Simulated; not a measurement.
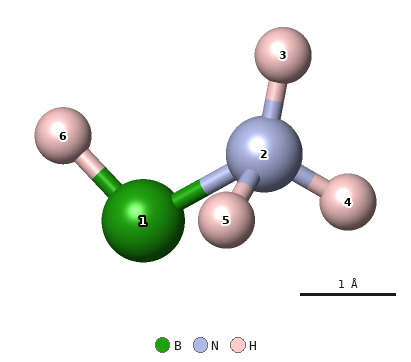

Fig. 1: The structure as given in the input (ball-and-stick view, seen at a tilt; atoms are numbered from 1 in the order of the input). Bond lengths as drawn: B–H 1.23 Å, B–N 1.54 Å and H–N 1.03 to 1.14 Å.

## BNH4: molecular dynamics (part 1 of 3)

The run: molecular dynamics of BNH4. Method and program: RKS PBE-D4/def2-SVP.

It belongs to a series of runs on one base structure; here: dynamics from the highest image of the converged band. Figures and captions count atoms from 1; the log counts them from 0 in places.

## Input
```yaml
crystal:
  periodic: [false, false, false]
  atoms:
    - { symbol: B, position_ang: [0.211576, 0.519285, -0.129723] }
    - { symbol: "N", position_ang: [0.812143, -0.016254, 1.186737] }
    - { symbol: H, position_ang: [0.351867, -0.589105, 1.954768] }
    - { symbol: H, position_ang: [1.581102, 0.539071, 1.583004] }
    - { symbol: H, position_ang: [1.405812, -0.442308, 0.305673] }
    - { symbol: H, position_ang: [-0.899299, -0.010689, -0.212859] }
basis:
  gaussian: { orbitals: def2-SVP }
hamiltonian:
  xc: pbe
  dispersion: d4
md:
  timestep: 0.5
  n_steps: 200
  ensemble: nve
  temperature: 300.0
  initial_velocities: maxwell_boltzmann
  seed: 4056
```

Command:
```bash
dft run input.yaml --threads 1 --pin off --max-ram 2048MiB --backend cpu --events-out ev --progress --plain --runs-dir out
```

## The program's output
```
Engine: dft, aarch64-unknown-linux-gnu
Functional definition: PBE
  parameter kappa = 0.804
  parameter beta = 0.06672455060314922
  exchange = pbe_x(kappa = kappa, mu = beta*pi^2/3)
  correlation = pbe_c(beta = beta)
558 factors; their error is unknown
mean field evaluation 1: about -2217.6754 eV, gradient 4.5e1 eV
mean field evaluation 2: about -2210.1386 eV, gradient 7.1e1 eV
mean field evaluation 4: about -2222.5869 eV, gradient 5.3e0 eV
mean field evaluation 8: about -2222.6733 eV, gradient 2.1e-1 eV
mean field evaluation 16: about -2222.6734 eV, gradient 5.7e-6 eV
mean field -2222.67338843 eV, -81.6817404426 hartree, gradient 5.7e-6 eV, S^2 0.000000; 0 other end points of the search recorded, 0 dependent functions left out
the calculation of the forces begins
reference -2222.67341630 eV, -81.6817414667 hartree; 8, 8 occupied and 40, 40 virtual orbitals, 558 factors
md step     0: t =     0.00 fs  T =   300.0 K  F+E_penalty+E_count = -2222.72533796 eV  E_kin = 0.155112 eV  conserved = -2222.57022596 eV  (25 SCF iters)
these checks for a lower state are left out or cut short: starts, cluster_reference, orbital_swaps, neighbouring_geometries, increment
558 factors; their error is unknown
mean field -2222.66971921 eV, -81.6816056012 hartree, gradient 1.8e-5 eV, S^2 0.000000; 0 other end points of the search recorded, 0 dependent functions left out
the calculation of the forces begins
reference -2222.66974710 eV, -81.6816066262 hartree; 8, 8 occupied and 40, 40 virtual orbitals, 558 factors
md step     1: t =     0.50 fs  T =   293.0 K  F+E_penalty+E_count = -2222.72167546 eV  E_kin = 0.151511 eV  conserved = -2222.57016447 eV  (29 SCF iters, 3 dispersion substeps)
[... from here on the SCF iterations and repeated set-up lines of each step are left out, up to the last step ...]
md step     2: t =     1.00 fs  T =   273.9 K  F+E_penalty+E_count = -2222.71163257 eV  E_kin = 0.141598 eV  conserved = -2222.57003496 eV  (29 SCF iters, 3 dispersion substeps)
md step     3: t =     1.50 fs  T =   246.2 K  F+E_penalty+E_count = -2222.69718411 eV  E_kin = 0.127307 eV  conserved = -2222.56987668 eV  (29 SCF iters, 3 dispersion substeps)
md step     4: t =     2.00 fs  T =   214.8 K  F+E_penalty+E_count = -2222.68078666 eV  E_kin = 0.111060 eV  conserved = -2222.56972619 eV  (29 SCF iters, 3 dispersion substeps)
md step     5: t =     2.50 fs  T =   184.1 K  F+E_penalty+E_count = -2222.66480172 eV  E_kin = 0.095192 eV  conserved = -2222.56960980 eV  (28 SCF iters, 3 dispersion substeps)
md step     6: t =     3.00 fs  T =   157.7 K  F+E_penalty+E_count = -2222.65107385 eV  E_kin = 0.081533 eV  conserved = -2222.56954057 eV  (29 SCF iters, 3 dispersion substeps)
md step     7: t =     3.50 fs  T =   137.7 K  F+E_penalty+E_count = -2222.64071011 eV  E_kin = 0.071190 eV  conserved = -2222.56952021 eV  (28 SCF iters, 3 dispersion substeps)
md step     8: t =     4.00 fs  T =   124.7 K  F+E_penalty+E_count = -2222.63404096 eV  E_kin = 0.064498 eV  conserved = -2222.56954305 eV  (29 SCF iters, 3 dispersion substeps)
md step     9: t =     4.50 fs  T =   118.2 K  F+E_penalty+E_count = -2222.63070599 eV  E_kin = 0.061106 eV  conserved = -2222.56959979 eV  (29 SCF iters, 3 dispersion substeps)
md step    10: t =     5.00 fs  T =   116.3 K  F+E_penalty+E_count = -2222.62980629 eV  E_kin = 0.060127 eV  conserved = -2222.56967946 eV  (30 SCF iters, 3 dispersion substeps)
md step    11: t =     5.50 fs  T =   116.7 K  F+E_penalty+E_count = -2222.63009212 eV  E_kin = 0.060324 eV  conserved = -2222.56976839 eV  (29 SCF iters, 3 dispersion substeps)
md step    12: t =     6.00 fs  T =   116.7 K  F+E_penalty+E_count = -2222.63019323 eV  E_kin = 0.060345 eV  conserved = -2222.56984860 eV  (30 SCF iters, 3 dispersion substeps)
md step    13: t =     6.50 fs  T =   114.1 K  F+E_penalty+E_count = -2222.62891485 eV  E_kin = 0.059018 eV  conserved = -2222.56989708 eV  (30 SCF iters, 3 dispersion substeps)
md step    14: t =     7.00 fs  T =   107.7 K  F+E_penalty+E_count = -2222.62559712 eV  E_kin = 0.055707 eV  conserved = -2222.56989059 eV  (30 SCF iters, 3 dispersion substeps)
md step    15: t =     7.50 fs  T =    97.9 K  F+E_penalty+E_count = -2222.62045972 eV  E_kin = 0.050643 eV  conserved = -2222.56981651 eV  (30 SCF iters, 3 dispersion substeps)
md step    16: t =     8.00 fs  T =    87.2 K  F+E_penalty+E_count = -2222.61476620 eV  E_kin = 0.045080 eV  conserved = -2222.56968611 eV  (30 SCF iters, 3 dispersion substeps)
md step    17: t =     8.50 fs  T =    79.5 K  F+E_penalty+E_count = -2222.61061994 eV  E_kin = 0.041080 eV  conserved = -2222.56953963 eV  (26 SCF iters, 3 dispersion substeps)
md step    18: t =     9.00 fs  T =    79.1 K  F+E_penalty+E_count = -2222.61033118 eV  E_kin = 0.040897 eV  conserved = -2222.56943370 eV  (29 SCF iters, 3 dispersion substeps)
md step    19: t =     9.50 fs  T =    89.2 K  F+E_penalty+E_count = -2222.61555542 eV  E_kin = 0.046142 eV  conserved = -2222.56941310 eV  (30 SCF iters, 3 dispersion substeps)
md step    20: t =    10.00 fs  T =   110.5 K  F+E_penalty+E_count = -2222.62662066 eV  E_kin = 0.057135 eV  conserved = -2222.56948545 eV  (30 SCF iters, 3 dispersion substeps)
md step    21: t =    10.50 fs  T =   140.8 K  F+E_penalty+E_count = -2222.64241069 eV  E_kin = 0.072792 eV  conserved = -2222.56961884 eV  (30 SCF iters, 3 dispersion substeps)
md step    22: t =    11.00 fs  T =   176.1 K  F+E_penalty+E_count = -2222.66083914 eV  E_kin = 0.091076 eV  conserved = -2222.56976361 eV  (30 SCF iters, 3 dispersion substeps)
md step    23: t =    11.50 fs  T =   212.2 K  F+E_penalty+E_count = -2222.67960115 eV  E_kin = 0.109722 eV  conserved = -2222.56987895 eV  (30 SCF iters, 3 dispersion substeps)
md step    24: t =    12.00 fs  T =   245.4 K  F+E_penalty+E_count = -2222.69680978 eV  E_kin = 0.126864 eV  conserved = -2222.56994608 eV  (30 SCF iters, 3 dispersion substeps)
md step    25: t =    12.50 fs  T =   273.4 K  F+E_penalty+E_count = -2222.71131398 eV  E_kin = 0.141349 eV  conserved = -2222.56996485 eV  (29 SCF iters, 3 dispersion substeps)
md step    26: t =    13.00 fs  T =   295.5 K  F+E_penalty+E_count = -2222.72273380 eV  E_kin = 0.152791 eV  conserved = -2222.56994318 eV  (30 SCF iters, 3 dispersion substeps)
md step    27: t =    13.50 fs  T =   312.3 K  F+E_penalty+E_count = -2222.73135493 eV  E_kin = 0.161465 eV  conserved = -2222.56989040 eV  (30 SCF iters, 3 dispersion substeps)
md step    28: t =    14.00 fs  T =   325.3 K  F+E_penalty+E_count = -2222.73798549 eV  E_kin = 0.168169 eV  conserved = -2222.56981609 eV  (30 SCF iters, 3 dispersion substeps)
md step    29: t =    14.50 fs  T =   336.7 K  F+E_penalty+E_count = -2222.74379974 eV  E_kin = 0.174068 eV  conserved = -2222.56973132 eV  (30 SCF iters, 3 dispersion substeps)
md step    30: t =    15.00 fs  T =   349.1 K  F+E_penalty+E_count = -2222.75015203 eV  E_kin = 0.180502 eV  conserved = -2222.56964988 eV  (30 SCF iters, 3 dispersion substeps)
md step    31: t =    15.50 fs  T =   365.1 K  F+E_penalty+E_count = -2222.75834805 eV  E_kin = 0.188761 eV  conserved = -2222.56958744 eV  (30 SCF iters, 3 dispersion substeps)
md step    32: t =    16.00 fs  T =   386.5 K  F+E_penalty+E_count = -2222.76938952 eV  E_kin = 0.199831 eV  conserved = -2222.56955889 eV  (30 SCF iters, 3 dispersion substeps)
md step    33: t =    16.50 fs  T =   414.2 K  F+E_penalty+E_count = -2222.78373290 eV  E_kin = 0.214157 eV  conserved = -2222.56957565 eV  (29 SCF iters, 3 dispersion substeps)
md step    34: t =    17.00 fs  T =   447.7 K  F+E_penalty+E_count = -2222.80111105 eV  E_kin = 0.231469 eV  conserved = -2222.56964218 eV  (29 SCF iters, 3 dispersion substeps)
md step    35: t =    17.50 fs  T =   484.9 K  F+E_penalty+E_count = -2222.82046960 eV  E_kin = 0.250716 eV  conserved = -2222.56975329 eV  (27 SCF iters, 3 dispersion substeps)
md step    36: t =    18.00 fs  T =   522.5 K  F+E_penalty+E_count = -2222.84006254 eV  E_kin = 0.270171 eV  conserved = -2222.56989179 eV  (29 SCF iters, 3 dispersion substeps)
md step    37: t =    18.50 fs  T =   556.5 K  F+E_penalty+E_count = -2222.85773949 eV  E_kin = 0.287712 eV  conserved = -2222.57002756 eV  (29 SCF iters, 3 dispersion substeps)
md step    38: t =    19.00 fs  T =   582.8 K  F+E_penalty+E_count = -2222.87142674 eV  E_kin = 0.301305 eV  conserved = -2222.57012160 eV  (29 SCF iters, 3 dispersion substeps)
md step    39: t =    19.50 fs  T =   598.8 K  F+E_penalty+E_count = -2222.87973390 eV  E_kin = 0.309598 eV  conserved = -2222.57013639 eV  (29 SCF iters, 3 dispersion substeps)
md step    40: t =    20.00 fs  T =   604.3 K  F+E_penalty+E_count = -2222.88251558 eV  E_kin = 0.312462 eV  conserved = -2222.57005375 eV  (29 SCF iters, 3 dispersion substeps)
md step    41: t =    20.50 fs  T =   601.9 K  F+E_penalty+E_count = -2222.88111619 eV  E_kin = 0.311223 eV  conserved = -2222.56989350 eV  (30 SCF iters, 3 dispersion substeps)
md step    42: t =    21.00 fs  T =   596.3 K  F+E_penalty+E_count = -2222.87803533 eV  E_kin = 0.308318 eV  conserved = -2222.56971718 eV  (29 SCF iters, 3 dispersion substeps)
md step    43: t =    21.50 fs  T =   592.6 K  F+E_penalty+E_count = -2222.87597882 eV  E_kin = 0.306374 eV  conserved = -2222.56960474 eV  (29 SCF iters, 3 dispersion substeps)
md step    44: t =    22.00 fs  T =   593.9 K  F+E_penalty+E_count = -2222.87665746 eV  E_kin = 0.307047 eV  conserved = -2222.56961066 eV  (29 SCF iters, 3 dispersion substeps)
md step    45: t =    22.50 fs  T =   600.1 K  F+E_penalty+E_count = -2222.87998141 eV  E_kin = 0.310253 eV  conserved = -2222.56972880 eV  (30 SCF iters, 3 dispersion substeps)
md step    46: t =    23.00 fs  T =   607.8 K  F+E_penalty+E_count = -2222.88415257 eV  E_kin = 0.314256 eV  conserved = -2222.56989671 eV  (30 SCF iters, 3 dispersion substeps)
md step    47: t =    23.50 fs  T =   612.3 K  F+E_penalty+E_count = -2222.88659951 eV  E_kin = 0.316565 eV  conserved = -2222.57003441 eV  (29 SCF iters, 3 dispersion substeps)
md step    48: t =    24.00 fs  T =   609.4 K  F+E_penalty+E_count = -2222.88518730 eV  E_kin = 0.315100 eV  conserved = -2222.57008700 eV  (29 SCF iters, 3 dispersion substeps)
md step    49: t =    24.50 fs  T =   597.7 K  F+E_penalty+E_count = -2222.87906531 eV  E_kin = 0.309021 eV  conserved = -2222.57004464 eV  (30 SCF iters, 3 dispersion substeps)
md step    50: t =    25.00 fs  T =   578.1 K  F+E_penalty+E_count = -2222.86885212 eV  E_kin = 0.298919 eV  conserved = -2222.56993321 eV  (30 SCF iters, 3 dispersion substeps)
md step    51: t =    25.50 fs  T =   554.1 K  F+E_penalty+E_count = -2222.85626322 eV  E_kin = 0.286469 eV  conserved = -2222.56979408 eV  (29 SCF iters, 3 dispersion substeps)
md step    52: t =    26.00 fs  T =   529.6 K  F+E_penalty+E_count = -2222.84347764 eV  E_kin = 0.273811 eV  conserved = -2222.56966658 eV  (30 SCF iters, 3 dispersion substeps)
md step    53: t =    26.50 fs  T =   508.5 K  F+E_penalty+E_count = -2222.83251462 eV  E_kin = 0.262935 eV  conserved = -2222.56957924 eV  (29 SCF iters, 3 dispersion substeps)
md step    54: t =    27.00 fs  T =   493.6 K  F+E_penalty+E_count = -2222.82476620 eV  E_kin = 0.255217 eV  conserved = -2222.56954890 eV  (28 SCF iters, 3 dispersion substeps)
md step    55: t =    27.50 fs  T =   485.7 K  F+E_penalty+E_count = -2222.82071749 eV  E_kin = 0.251135 eV  conserved = -2222.56958255 eV  (30 SCF iters, 3 dispersion substeps)
md step    56: t =    28.00 fs  T =   483.8 K  F+E_penalty+E_count = -2222.81983501 eV  E_kin = 0.250157 eV  conserved = -2222.56967835 eV  (30 SCF iters, 3 dispersion substeps)
md step    57: t =    28.50 fs  T =   485.0 K  F+E_penalty+E_count = -2222.82061188 eV  E_kin = 0.250788 eV  conserved = -2222.56982342 eV  (30 SCF iters, 3 dispersion substeps)
md step    58: t =    29.00 fs  T =   485.1 K  F+E_penalty+E_count = -2222.82080165 eV  E_kin = 0.250813 eV  conserved = -2222.56998861 eV  (30 SCF iters, 3 dispersion substeps)
md step    59: t =    29.50 fs  T =   479.2 K  F+E_penalty+E_count = -2222.81790863 eV  E_kin = 0.247784 eV  conserved = -2222.57012490 eV  (29 SCF iters, 3 dispersion substeps)
md step    60: t =    30.00 fs  T =   463.8 K  F+E_penalty+E_count = -2222.80996750 eV  E_kin = 0.239797 eV  conserved = -2222.57017026 eV  (30 SCF iters, 3 dispersion substeps)
md step    61: t =    30.50 fs  T =   437.9 K  F+E_penalty+E_count = -2222.79648131 eV  E_kin = 0.226406 eV  conserved = -2222.57007574 eV  (30 SCF iters, 3 dispersion substeps)
md step    62: t =    31.00 fs  T =   404.7 K  F+E_penalty+E_count = -2222.77910789 eV  E_kin = 0.209261 eV  conserved = -2222.56984733 eV  (29 SCF iters, 3 dispersion substeps)
md step    63: t =    31.50 fs  T =   371.2 K  F+E_penalty+E_count = -2222.76148150 eV  E_kin = 0.191907 eV  conserved = -2222.56957495 eV  (29 SCF iters, 3 dispersion substeps)
md step    64: t =    32.00 fs  T =   345.0 K  F+E_penalty+E_count = -2222.74779535 eV  E_kin = 0.178391 eV  conserved = -2222.56940419 eV  (29 SCF iters, 3 dispersion substeps)
md step    65: t =    32.50 fs  T =   331.1 K  F+E_penalty+E_count = -2222.74061763 eV  E_kin = 0.171174 eV  conserved = -2222.56944376 eV  (29 SCF iters, 3 dispersion substeps)
md step    66: t =    33.00 fs  T =   328.1 K  F+E_penalty+E_count = -2222.73930307 eV  E_kin = 0.169625 eV  conserved = -2222.56967826 eV  (29 SCF iters, 3 dispersion substeps)
md step    67: t =    33.50 fs  T =   329.3 K  F+E_penalty+E_count = -2222.74023997 eV  E_kin = 0.170266 eV  conserved = -2222.56997420 eV  (30 SCF iters, 3 dispersion substeps)
md step    68: t =    34.00 fs  T =   326.2 K  F+E_penalty+E_count = -2222.73883794 eV  E_kin = 0.168661 eV  conserved = -2222.57017665 eV  (30 SCF iters, 3 dispersion substeps)
md step    69: t =    34.50 fs  T =   312.7 K  F+E_penalty+E_count = -2222.73186953 eV  E_kin = 0.161665 eV  conserved = -2222.57020420 eV  (30 SCF iters, 3 dispersion substeps)
md step    70: t =    35.00 fs  T =   287.6 K  F+E_penalty+E_count = -2222.71876123 eV  E_kin = 0.148689 eV  conserved = -2222.57007220 eV  (29 SCF iters, 3 dispersion substeps)
md step    71: t =    35.50 fs  T =   254.5 K  F+E_penalty+E_count = -2222.70143478 eV  E_kin = 0.131580 eV  conserved = -2222.56985459 eV  (30 SCF iters, 3 dispersion substeps)
md step    72: t =    36.00 fs  T =   219.7 K  F+E_penalty+E_count = -2222.68321450 eV  E_kin = 0.113581 eV  conserved = -2222.56963374 eV  (30 SCF iters, 3 dispersion substeps)
md step    73: t =    36.50 fs  T =   189.7 K  F+E_penalty+E_count = -2222.66754714 eV  E_kin = 0.098077 eV  conserved = -2222.56947030 eV  (28 SCF iters, 3 dispersion substeps)
md step    74: t =    37.00 fs  T =   169.5 K  F+E_penalty+E_count = -2222.65701895 eV  E_kin = 0.087623 eV  conserved = -2222.56939620 eV  (30 SCF iters, 3 dispersion substeps)
md step    75: t =    37.50 fs  T =   161.3 K  F+E_penalty+E_count = -2222.65281269 eV  E_kin = 0.083393 eV  conserved = -2222.56942012 eV  (29 SCF iters, 3 dispersion substeps)
md step    76: t =    38.00 fs  T =   164.4 K  F+E_penalty+E_count = -2222.65455188 eV  E_kin = 0.085019 eV  conserved = -2222.56953290 eV  (29 SCF iters, 3 dispersion substeps)
md step    77: t =    38.50 fs  T =   175.5 K  F+E_penalty+E_count = -2222.66045383 eV  E_kin = 0.090745 eV  conserved = -2222.56970872 eV  (29 SCF iters, 3 dispersion substeps)
md step    78: t =    39.00 fs  T =   189.3 K  F+E_penalty+E_count = -2222.66777117 eV  E_kin = 0.097869 eV  conserved = -2222.56990197 eV  (30 SCF iters, 3 dispersion substeps)
md step    79: t =    39.50 fs  T =   200.2 K  F+E_penalty+E_count = -2222.67354874 eV  E_kin = 0.103501 eV  conserved = -2222.57004764 eV  (29 SCF iters, 3 dispersion substeps)
md step    80: t =    40.00 fs  T =   204.2 K  F+E_penalty+E_count = -2222.67565639 eV  E_kin = 0.105580 eV  conserved = -2222.57007666 eV  (29 SCF iters, 3 dispersion substeps)
md step    81: t =    40.50 fs  T =   200.9 K  F+E_penalty+E_count = -2222.67382915 eV  E_kin = 0.103876 eV  conserved = -2222.56995285 eV  (29 SCF iters, 3 dispersion substeps)
md step    82: t =    41.00 fs  T =   194.2 K  F+E_penalty+E_count = -2222.67014616 eV  E_kin = 0.100429 eV  conserved = -2222.56971675 eV  (28 SCF iters, 3 dispersion substeps)
md step    83: t =    41.50 fs  T =   191.2 K  F+E_penalty+E_count = -2222.66832814 eV  E_kin = 0.098834 eV  conserved = -2222.56949380 eV  (27 SCF iters, 3 dispersion substeps)
md step    84: t =    42.00 fs  T =   198.0 K  F+E_penalty+E_count = -2222.67180236 eV  E_kin = 0.102373 eV  conserved = -2222.56942930 eV  (27 SCF iters, 3 dispersion substeps)
md step    85: t =    42.50 fs  T =   216.5 K  F+E_penalty+E_count = -2222.68153262 eV  E_kin = 0.111951 eV  conserved = -2222.56958187 eV  (29 SCF iters, 3 dispersion substeps)
md step    86: t =    43.00 fs  T =   242.3 K  F+E_penalty+E_count = -2222.69516128 eV  E_kin = 0.125290 eV  conserved = -2222.56987163 eV  (27 SCF iters, 3 dispersion substeps)
md step    87: t =    43.50 fs  T =   267.0 K  F+E_penalty+E_count = -2222.70819640 eV  E_kin = 0.138057 eV  conserved = -2222.57013984 eV  (29 SCF iters, 3 dispersion substeps)
md step    88: t =    44.00 fs  T =   282.6 K  F+E_penalty+E_count = -2222.71638995 eV  E_kin = 0.146129 eV  conserved = -2222.57026064 eV  (29 SCF iters, 3 dispersion substeps)
md step    89: t =    44.50 fs  T =   285.2 K  F+E_penalty+E_count = -2222.71768262 eV  E_kin = 0.147477 eV  conserved = -2222.57020537 eV  (27 SCF iters, 3 dispersion substeps)
md step    90: t =    45.00 fs  T =   276.0 K  F+E_penalty+E_count = -2222.71272816 eV  E_kin = 0.142701 eV  conserved = -2222.57002764 eV  (29 SCF iters, 3 dispersion substeps)
md step    91: t =    45.50 fs  T =   259.8 K  F+E_penalty+E_count = -2222.70414962 eV  E_kin = 0.134339 eV  conserved = -2222.56981045 eV  (29 SCF iters, 3 dispersion substeps)
md step    92: t =    46.00 fs  T =   243.0 K  F+E_penalty+E_count = -2222.69528490 eV  E_kin = 0.125662 eV  conserved = -2222.56962323 eV  (29 SCF iters, 3 dispersion substeps)
md step    93: t =    46.50 fs  T =   231.3 K  F+E_penalty+E_count = -2222.68908275 eV  E_kin = 0.119577 eV  conserved = -2222.56950618 eV  (27 SCF iters, 3 dispersion substeps)
md step    94: t =    47.00 fs  T =   228.1 K  F+E_penalty+E_count = -2222.68742419 eV  E_kin = 0.117950 eV  conserved = -2222.56947442 eV  (29 SCF iters, 3 dispersion substeps)
md step    95: t =    47.50 fs  T =   234.6 K  F+E_penalty+E_count = -2222.69084281 eV  E_kin = 0.121316 eV  conserved = -2222.56952698 eV  (29 SCF iters, 3 dispersion substeps)
md step    96: t =    48.00 fs  T =   249.3 K  F+E_penalty+E_count = -2222.69852413 eV  E_kin = 0.128873 eV  conserved = -2222.56965143 eV  (27 SCF iters, 3 dispersion substeps)
md step    97: t =    48.50 fs  T =   268.2 K  F+E_penalty+E_count = -2222.70851682 eV  E_kin = 0.138695 eV  conserved = -2222.56982169 eV  (30 SCF iters, 3 dispersion substeps)
md step    98: t =    49.00 fs  T =   286.6 K  F+E_penalty+E_count = -2222.71817861 eV  E_kin = 0.148185 eV  conserved = -2222.56999334 eV  (29 SCF iters, 3 dispersion substeps)
md step    99: t =    49.50 fs  T =   299.4 K  F+E_penalty+E_count = -2222.72490566 eV  E_kin = 0.154800 eV  conserved = -2222.57010554 eV  (29 SCF iters, 3 dispersion substeps)
md step   100: t =    50.00 fs  T =   303.6 K  F+E_penalty+E_count = -2222.72708661 eV  E_kin = 0.156987 eV  conserved = -2222.57009947 eV  (29 SCF iters, 3 dispersion substeps)
md step   101: t =    50.50 fs  T =   299.8 K  F+E_penalty+E_count = -2222.72497413 eV  E_kin = 0.155019 eV  conserved = -2222.56995532 eV  (28 SCF iters, 3 dispersion substeps)
md step   102: t =    51.00 fs  T =   292.4 K  F+E_penalty+E_count = -2222.72091734 eV  E_kin = 0.151190 eV  conserved = -2222.56972749 eV  (29 SCF iters, 3 dispersion substeps)
md step   103: t =    51.50 fs  T =   288.0 K  F+E_penalty+E_count = -2222.71847006 eV  E_kin = 0.148933 eV  conserved = -2222.56953756 eV  (29 SCF iters, 3 dispersion substeps)
```

Run time: the PBE-D4/def2-SVP dynamics run behind this (6 atoms in its input) took 2.6 min (wall time) on one thread of Arm Neoverse V1, with a peak memory of 0.088 GiB. The host was shared, and the program was a development build.
